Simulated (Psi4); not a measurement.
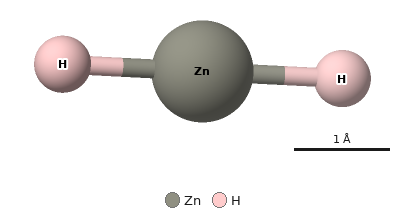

Figure 1. The structure (ball-and-stick view, seen at a tilt). Sticks mark near contacts. Bond lengths as drawn: H–Zn 1.50 Å.

Run report: ZnH$_{2}$, energy and gradient calculation

The run: energy and gradient calculation of ZnH$_{2}$. Method and program: HF/def2-SVP, RHF (Psi4 1.11).

The geometry comes from this level: GFN2-xTB.

**The input (job.in)**
```
memory 1.6 GB

molecule geom {
  0 1
  Zn     0.000210     0.000120    -0.000080
  H     -0.018120    -0.022340     1.498900
  H      0.017920     0.022220    -1.498820
  units angstrom
  symmetry c1
  no_reorient
  no_com
}

set globals {
  puream true
  e_convergence 1e-09
  d_convergence 1e-08
  scf_type pk
}

e, wfn = gradient('hf/def2-SVP', return_wfn=True)
oeprop(wfn, 'MULLIKEN_CHARGES', 'DIPOLE', 'LOWDIN_CHARGES', title='HF')
```

Launched with:
```bash
psi4 job.in job.out -n 1
```

**Output**
```
Psi4 1.11 release

gradient() will perform analytic gradient computation.

   => Loading Basis Set <=

    Name: DEF2-SVP
    Role: ORBITAL
    Keyword: BASIS

         ---------------------------------------------------------
                                   SCF
                              RHF Reference
                        1 Threads,   1525 MiB Core
         ---------------------------------------------------------

  ==> Geometry <==

    Molecular point group: c1
    Full point group: C1

    Geometry (in Angstrom), charge = 0, multiplicity = 1:

       Center              X                  Y                   Z               Mass
    ------------   -----------------  -----------------  -----------------  -----------------
         ZN           0.000210000000     0.000120000000    -0.000080000000    63.929142010000
         H           -0.018120000000    -0.022340000000     1.498900000000     1.007825032230
         H            0.017920000000     0.022220000000    -1.498820000000     1.007825032230

  Running in c1 symmetry.

  Rotational constants: A = 4529390.83507  B =      3.72135  C =      3.72135 [cm^-1]
  Rotational constants: A = 135787721168.69440  B = 111563.25447  C = 111563.16281 [MHz]
  Nuclear repulsion =   21.355811379207452

  Charge       = 0
  Multiplicity = 1
  Electrons    = 32
  Nalpha       = 16
  Nbeta        = 16

  ==> Algorithm <==

  SCF Algorithm Type is PK.
  DIIS enabled.
  MOM disabled.
  Fractional occupation disabled.
  Guess Type is SAD.
  Energy threshold   = 1.00e-09
  Density threshold  = 1.00e-08
  Integral threshold = 1.00e-12

  ==> Primary Basis <==

  Basis Set: DEF2-SVP
    Blend: DEF2-SVP
    Number of shells: 17
    Number of basis functions: 41
    Number of Cartesian functions: 46
    Spherical Harmonics?: true
    Max angular momentum: 3

  ==> Integral Setup <==

  Using in-core PK algorithm.
   Calculation information:
      Number of atoms:                   3
      Number of AO shells:              17
      Number of primitives:             39
      Number of atomic orbitals:        46
      Number of basis functions:        41

      Integral cutoff                 1.00e-12
      Number of threads:                 1

  Performing in-core PK
  Using 742182 doubles for integral storage.
  We computed 11781 shell quartets total.
  Whereas there are 11781 unique shell quartets.

  ==> DiskJK: Disk-Based J/K Matrices <==

    J tasked:                  Yes
    K tasked:                  Yes
    wK tasked:                  No
    Memory [MiB]:             1144
    Schwarz Cutoff:          1E-12

  Minimum eigenvalue in the overlap matrix is 9.4180432740E-02.
  Reciprocal condition number of the overlap matrix is 2.8411208538E-02.
    Using symmetric orthogonalization.

  ==> Pre-Iterations <==

  SCF Guess: Superposition of Atomic Densities via on-the-fly atomic UHF (no occupation information).

   -------------------------
    Irrep   Nso     Nmo
   -------------------------
     A         41      41
   -------------------------
    Total      41      41
   -------------------------

  ==> Iterations <==

                        Total Energy        Delta E     RMS |[F,P]|

   @RHF iter SAD: -1774.43845472080829   -1.77444e+03   0.00000e+00
   @RHF iter   1: -1777.27545303836291   -2.83700e+00   4.92786e-02 ADIIS/DIIS
   @RHF iter   2: -1776.65078992915141    6.24663e-01   7.25794e-02 ADIIS/DIIS
   @RHF iter   3: -1778.67043661254525   -2.01965e+00   1.85830e-03 ADIIS/DIIS
   @RHF iter   4: -1778.67870650883833   -8.26990e-03   5.08527e-04 ADIIS/DIIS
   @RHF iter   5: -1778.67940567190612   -6.99163e-04   1.39386e-04 ADIIS/DIIS
   @RHF iter   6: -1778.67944218223988   -3.65103e-05   3.20334e-05 DIIS
   @RHF iter   7: -1778.67944332295065   -1.14071e-06   2.27475e-06 DIIS
   @RHF iter   8: -1778.67944333216656   -9.21591e-09   3.02855e-07 DIIS
   @RHF iter   9: -1778.67944333236096   -1.94404e-10   2.42604e-08 DIIS
   @RHF iter  10: -1778.67944333236210   -1.13687e-12   1.56145e-09 DIIS
  Energy and wave function converged.

  ==> Post-Iterations <==

    Orbital Energies [Eh]
    ---------------------

    Doubly Occupied:

       1A   -353.304835     2A    -44.376583     3A    -38.953536
       4A    -38.953536     5A    -38.950429     6A     -5.654912
       7A     -3.861358     8A     -3.861358     9A     -3.858871
      10A     -0.806605    11A     -0.806605    12A     -0.803814
      13A     -0.800624    14A     -0.800624    15A     -0.461812
      16A     -0.396904

    Virtual:

      17A      0.115309    18A      0.183816    19A      0.183816
      20A      0.226894    21A      0.399309    22A      0.784683
      23A      0.830858    24A      1.376681    25A      1.376681
      26A      1.628288    27A      1.628288    28A      1.731047
      29A      1.770294    30A      1.770294    31A      2.087139
      32A      2.133678    33A      2.133678    34A      3.012647
      35A      7.054856    36A      7.054856    37A      7.061442
      38A      7.061442    39A      7.073905    40A      7.073905
      41A      7.152844

    Final Occupation by Irrep:
              A
    DOCC [    16 ]
    NA   [    16 ]
    NB   [    16 ]

  @RHF Final Energy: -1778.67944333236210

   => Energetics <=

    Nuclear Repulsion Energy =             21.3558113792074522
    One-Electron Energy =               -2526.7656983150400265
    Two-Electron Energy =                 726.7304436034705759
    Total Energy =                      -1778.6794433323620979

Computation Completed

Properties will be evaluated at   0.000000,   0.000000,   0.000000 [a0]

Properties computed using the SCF density matrix

 Multipole Moments:

 ------------------------------------------------------------------------------------
     Multipole            Electronic (a.u.)      Nuclear  (a.u.)        Total (a.u.)
 ------------------------------------------------------------------------------------

 L = 1.  Multiply by 2.5417464519 to convert [e a0] to [Debye]
 Dipole X            :         -0.0110204            0.0115273            0.0005069
 Dipole Y            :         -0.0062819            0.0065762            0.0002944
 Dipole Z            :          0.0041830           -0.0043842           -0.0002012
 Magnitude           :                                                    0.0006198

 ------------------------------------------------------------------------------------

	total time  =          2 seconds =       0.03 minutes

         ------------------------------------------------------------
                                   SCF GRAD
         ------------------------------------------------------------

  ==> Geometry <==

    Molecular point group: c1
    Full point group: C1

    Geometry (in Angstrom), charge = 0, multiplicity = 1:

       Center              X                  Y                   Z               Mass
    ------------   -----------------  -----------------  -----------------  -----------------
         ZN           0.000210000000     0.000120000000    -0.000080000000    63.929142010000
         H           -0.018120000000    -0.022340000000     1.498900000000     1.007825032230
         H            0.017920000000     0.022220000000    -1.498820000000     1.007825032230

  Nuclear repulsion =   21.355811379207452

  ==> Basis Set <==

  Basis Set: DEF2-SVP
    Blend: DEF2-SVP
    Number of shells: 17
    Number of basis functions: 41
    Number of Cartesian functions: 46
    Spherical Harmonics?: true
    Max angular momentum: 3

  ==> DirectJKGrad: Integral-Direct SCF Gradients <==

    Gradient:                    1
    J tasked:                  Yes
    K tasked:                  Yes
    wK tasked:                  No
    Integrals threads:           1
    Schwarz Cutoff:          1E-12

  -Total Gradient:
     Atom            X                  Y                   Z
    ------   -----------------  -----------------  -----------------
       1        0.000011065337     0.000007046816    -0.000082784123
       2        0.000272218135     0.000339894144    -0.023061923009
       3       -0.000283283473    -0.000346940960     0.023144707132

	total time  =          0 seconds =       0.00 minutes

Properties will be evaluated at   0.000000,   0.000000,   0.000000 [a0]

Properties computed using the HF density matrix

 Multipole Moments:

 ------------------------------------------------------------------------------------
     Multipole            Electronic (a.u.)      Nuclear  (a.u.)        Total (a.u.)
 ------------------------------------------------------------------------------------

 L = 1.  Multiply by 2.5417464519 to convert [e a0] to [Debye]
 Dipole X            :         -0.0110204            0.0115273            0.0005069
 Dipole Y            :         -0.0062819            0.0065762            0.0002944
 Dipole Z            :          0.0041830           -0.0043842           -0.0002012
 Magnitude           :                                                    0.0006198

 ------------------------------------------------------------------------------------
  Mulliken Charges: (a.u.)
   Center  Symbol    Alpha    Beta     Spin     Total
       1    ZN    14.69104 14.69104  0.00000  0.61791
       2     H     0.65448  0.65448  0.00000 -0.30897
       3     H     0.65447  0.65447  0.00000 -0.30894

   Total alpha = 16.00000, Total beta = 16.00000, Total charge =  0.00000

  Lowdin Charges: (a.u.)
   Center  Symbol    Alpha    Beta     Spin     Total
       1    ZN    14.71637 14.71637  0.00000  0.56726
       2     H     0.64182  0.64182  0.00000 -0.28363
       3     H     0.64181  0.64181  0.00000 -0.28362

  Total alpha = 16.00000, Total beta = 16.00000, Total charge =  0.00000

    Psi4 run time: 0:00:02.09
```

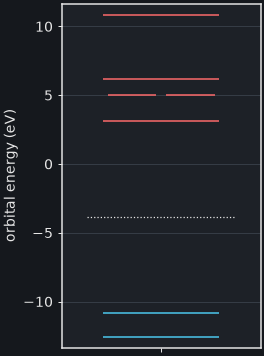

Figure 2. Orbital energies near the frontier; the dotted line parts filled from empty levels, and levels within 0.02 eV of each other stand side by side. Highest filled −10.80 eV, lowest empty 3.14 eV, 13.94 eV apart.

**Key numbers**

- outcome: converged
- total energy: −1778.679443 hartree
- basis functions: 41
- largest force: 1.190 eV/Å
- HOMO: −10.80 eV
- LUMO: 3.14 eV
- dipole moment: 0.00 D
- hardware: 1 thread of Intel Xeon @ 2.50GHz (Skylake/Cascade Lake), 64 GiB of memory available, shared host
- wall time: 4.2 s
- peak memory: 0.21 GiB
